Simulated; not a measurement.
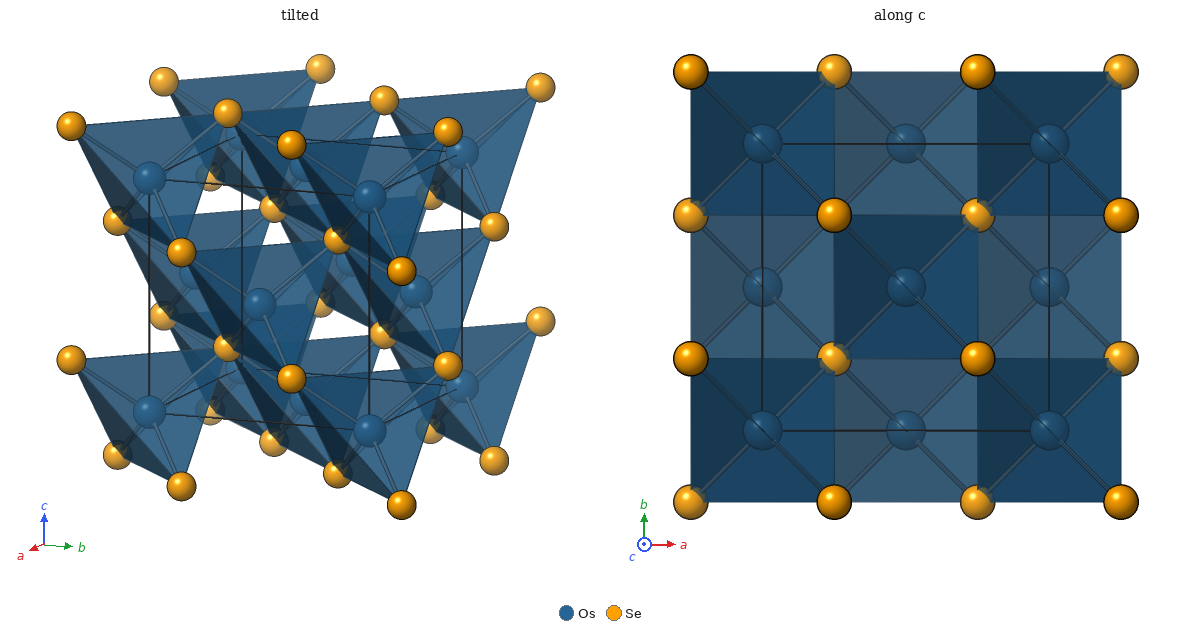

View slightly off an axis and along the c axis, drawn as a polyhedral model. The wireframe shows the conventional unit cell. Some atoms of the next cells are drawn as well.

OsSe, zinc blende (sphalerite type), space group F-43m (No. 216), a = 5.509 Å, b = 5.509 Å, c = 5.509 Å, α = 90.00°, β = 90.00°, γ = 90.00°. The starting point was a structure type filled with these elements by a generator (whether the compound takes this form wasn't checked). Earlier steps of the study, as a rule a relaxation of our own, may have changed the cell and positions, so they can lie some per cent off the listed ones. It went into a calculation with the program.

This one geometry was computed with an electronic-structure code (DFT, plane waves, PAW) at five levels of theory: LDA, PBE, PBEsol, r2SCAN and PBE with spin-orbit coupling.

Which level gives the highest pressure at this volume, and what does that say about its equilibrium volume?

Highest: PBE with spin-orbit coupling (1.0 GPa), which points to the largest equilibrium volume. Lowest, with the smallest volume: LDA (-7.7 GPa). Levels within 0.5 GPa of each other can't be told apart.

How does the band gap change with the level of theory?

All levels give a metal.

Collect the results in a table.

| level | cutoff (eV) | k-mesh of the run's cell | gap (eV) | pressure (GPa) | absolute moment (μB/atom) |
| --- | --- | --- | --- | --- | --- |
| LDA | 420 | 10×10×10 | metal | -7.7 | 0.00 |
| PBE | 420 | 10×10×10 | metal | 0.1 | 0.00 |
| PBEsol | 420 | 10×10×10 | metal | -5.1 | 0.00 |
| r2SCAN | 500 | 10×10×10 | metal | -3.3 | 0.07 |
| PBE with spin-orbit coupling | 420 | 10×10×10 | metal | 1.0 | 0.00 |

Gaps are taken on the k-mesh, the band path or extra points of each run.

Wall-clock times with 2 atoms in the input: LDA single point, 1.8 s; PBEsol single point, 1.8 s; PBE single point, 5.6 s; r2SCAN single point, 10 s; PBE single point with spin-orbit coupling, 29 s. They ran on 2 threads of AMD EPYC 9R45 (Zen 5). Launch command: `dft run input.yaml --threads 2 --pin off --max-ram 2662MiB --backend cpu --events-out ev --progress --plain --runs-dir out`. The times give a sense of scale, and aren't a controlled comparison. The hosts were shared, and the program was a development build.
